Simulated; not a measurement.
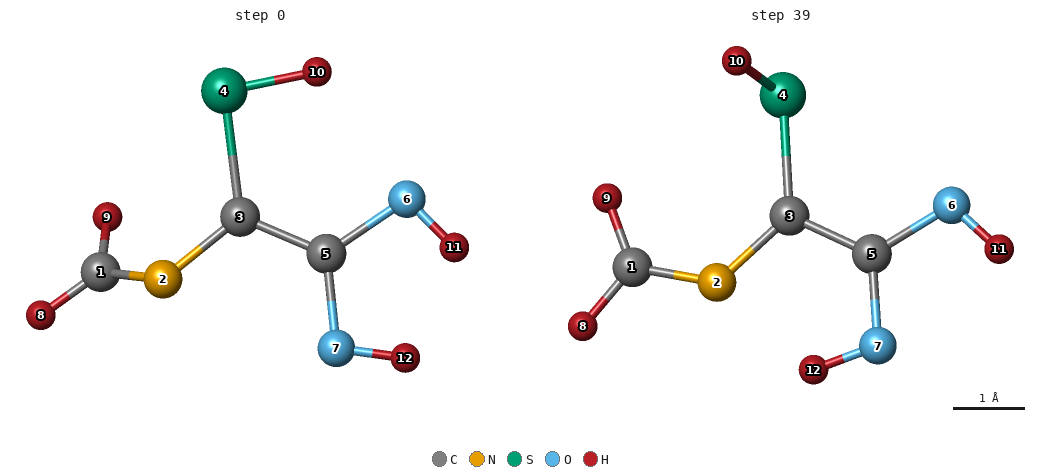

The structure of C$_{3}$H$_{5}$NO$_{2}$S before (left) and after (right) a relaxation, at one scale.

Style: ball-and-stick. Shown at a tilt.

The run was meant to prepare an end point of a later path (torsion) calculation, from a guessed geometry; whether the relaxed structure still is that end point isn't judged here.

Computed with RKS B3LYP-D4/6-31G*.

Input
```yaml
crystal:
  periodic: [false, false, false]
  atoms:
    - { symbol: C, position_ang: [0.1895, -0.594, 2.1857] }
    - { symbol: "N", position_ang: [0.5466, -0.7723, 0.9683] }
    - { symbol: C, position_ang: [0.2923, 0.2538, 0.0484] }
    - { symbol: S, position_ang: [0.8509, 1.9392, 0.3306] }
    - { symbol: C, position_ang: [-0.2054, -0.1023, -1.1515] }
    - { symbol: O, position_ang: [-0.4713, 0.8154, -2.1395] }
    - { symbol: O, position_ang: [-0.4888, -1.407, -1.4092] }
    - { symbol: H, position_ang: [0.3418, -1.302, 2.9386] }
    - { symbol: H, position_ang: [-0.378, 0.3833, 2.5458] }
    - { symbol: H, position_ang: [0.4134, 2.3884, -0.8513] }
    - { symbol: H, position_ang: [-0.8328, 0.2317, -2.827] }
    - { symbol: H, position_ang: [-0.89903, -1.39718, -2.30692] }
basis:
  gaussian: { orbitals: "6-31G*" }
hamiltonian:
  xc: b3lyp
  dispersion: d4
relax:
  f_tol: 0.015
  max_steps: 40
```

Run as
```bash
dft run input.yaml --threads 2 --pin off --max-ram 3072MiB --backend cpu --events-out ev --progress --plain --runs-dir out
```

Summarise the run.

The relaxation stopped without meeting its thresholds, so the last structure isn't shown to be converged. It used up its limit of 40 steps. Over 34 accepted moves (39 points after the start) the energy falls by 1.466 eV. The largest force component goes from 3.3 to 0.36 eV/Å. The line search rejected the trial steps at points 10, 14, 16, 19, 34 of the run, counted from 0. The atom that moves furthest after the best rigid fit is H12 (1.60 Å). Largest moves by element: H 1.60 Å, S 0.92 Å, N 0.63 Å, C 0.51 Å, O 0.38 Å. Near-neighbour distances that change, for instance: C1–H9 1.186 → 1.094 Å, C1–H8 1.045 → 1.091 Å, C5–O6 1.374 → 1.334 Å, S4–H10 1.338 → 1.370 Å. Bond angles that change, for instance: C1–N2–C3 118.1° → 126.1°, C5–O6–H11 100.3° → 107.7°, N2–C3–C5 117.3° → 112.1°. Among other motions, groups turn about C5–O7 by about 175°, C3–S4 by about 105°, N2–C3 by about 50°.

The B3LYP-D4/6-31G* relaxation behind this (12 atoms in its input) lasted 70 s of wall time on 2 threads of AMD EPYC 9R45 (Zen 5), with a peak memory of 0.32 GiB. The host was shared, so the time is rough. The program was a development build.
